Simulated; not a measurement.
**GeSiH5Cl: one change and its effect**

System: GeSiH5Cl.
Method of the first run: RKS PBE0-D4/def2-TZVPP.

The geometry comes from this level: PBE0-D4/def2-TZVP. Text and figures count atoms from 1; the logs count them from 0 in places.

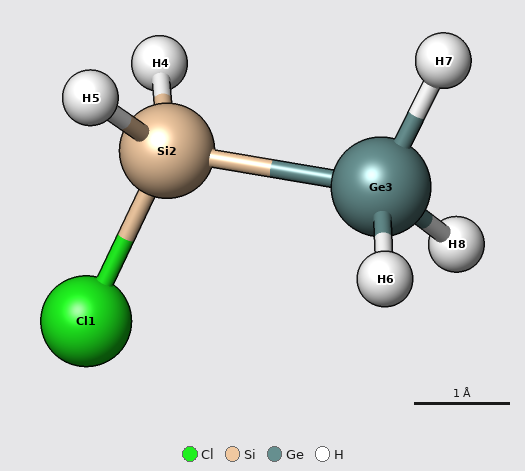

Fig. 1: The structure (ball-and-stick view, seen at a tilt; atoms are numbered from 1 in the order of the input). Sticks mark near contacts. Bond lengths as drawn: Cl–Si 2.06 Å, Ge–H 1.54 Å, Ge–Si 2.38 Å and H–Si 1.48 Å.

**Input, the first run**
```yaml
crystal:
  periodic: [false, false, false]
  atoms:
    - {symbol: Cl, position_ang: [-2.290325, 1.217200, -0.310567]}
    - {symbol: Si, position_ang: [-0.414064, 0.602619, -0.906888]}
    - {symbol: Ge, position_ang: [0.581487, -0.662164, 0.842713]}
    - {symbol: H, position_ang: [-0.573600, -0.206376, -2.140799]}
    - {symbol: H, position_ang: [0.380664, 1.815659, -1.222162]}
    - {symbol: H, position_ang: [0.711229, 0.201704, 2.106079]}
    - {symbol: H, position_ang: [1.981537, -1.135480, 0.415633]}
    - {symbol: H, position_ang: [-0.284628, -1.890263, 1.160192]}
basis:
  gaussian: {orbitals: def2-TZVPP}
hamiltonian: {xc: pbe0, dispersion: d4}
output: {orbitals: {seedname: orbitals}}
```

Hardware: 2 CPU threads, shared host.

**Output (the first run)**
```
Functional definition: PBE0
  parameter a = 0.25
  parameter kappa = 0.804
  parameter beta = 0.06672455060314922
  exchange = (1 - a)*pbe_x(kappa = kappa, mu = beta*pi^2/3) + a*exact_x
  correlation = pbe_c(beta = beta)
1312 factors; their error is unknown
mean field evaluation 1: about -76986.4274 eV, gradient 1.8e1 eV
mean field evaluation 2: about -76986.6989 eV, gradient 1.6e1 eV
mean field evaluation 4: about -76986.9003 eV, gradient 6.2e-1 eV
mean field evaluation 8: about -76987.2192 eV, gradient 1.4e-2 eV
mean field -76987.21916904 eV, -2829.2281206509 hartree, gradient 4.2e-5 eV, S^2 0.000000; 0 other end points of the search recorded, 0 dependent functions left out
reference -76987.21920188 eV, -2829.2281218576 hartree; 34, 34 occupied and 168, 168 virtual orbitals, 1312 factors
Total energy: -76987.37046123 eV, -2829.2336805363 hartree
```

The input of the second run differs as follows (lines with − go, lines with + come):
```diff
-  gaussian: {orbitals: def2-TZVPP}
+  gaussian: {orbitals: def2-SVP}
```

What does this change do to the results?

The total energy of the second run is 330.4 kcal/mol higher, which measures the change of settings and not a stability. The HOMO goes from −8.15 to −8.09 eV. The LUMO goes from −0.44 to −0.19 eV. The basis functions go from 202 to 93.

**Output (the second run)**
```
Functional definition: PBE0
  parameter a = 0.25
  parameter kappa = 0.804
  parameter beta = 0.06672455060314922
  exchange = (1 - a)*pbe_x(kappa = kappa, mu = beta*pi^2/3) + a*exact_x
  correlation = pbe_c(beta = beta)
897 factors; integrals over basis functions are off by at most 1.5e-3 eV
mean field evaluation 1: about -76972.5122 eV, gradient 1.5e1 eV
mean field evaluation 2: about -76972.7042 eV, gradient 1.2e1 eV
mean field evaluation 4: about -76972.8586 eV, gradient 2.2e-1 eV
mean field evaluation 8: about -76972.8908 eV, gradient 1.3e-2 eV
mean field -76972.89076445 eV, -2828.7015614944 hartree, gradient 4.4e-5 eV, S^2 0.000000; 0 other end points of the search recorded, 0 dependent functions left out
reference -76972.89079102 eV, -2828.7015624708 hartree; 34, 34 occupied and 59, 59 virtual orbitals, 897 factors
Total energy: -76973.04205037 eV, -2828.7071211495 hartree
```

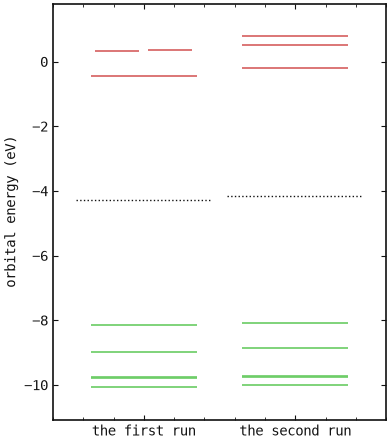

Fig. 2: The five highest filled and three lowest empty orbital energies of the two runs; the dotted lines part filled from empty levels. The HOMO–LUMO gap is 7.71 eV in the first run and 7.90 eV in the second run.

**The two runs side by side**

| quantity | the first run | the second run |
| --- | --- | --- |
| outcome | converged | converged |
| total energy (hartree) | −2829.233681 | −2828.707121 |
| HOMO (eV) | −8.15 | −8.09 |
| LUMO (eV) | −0.44 | −0.19 |
| basis functions | 202 | 93 |
| wall time (shared host) | 4.4 s | 2 s |
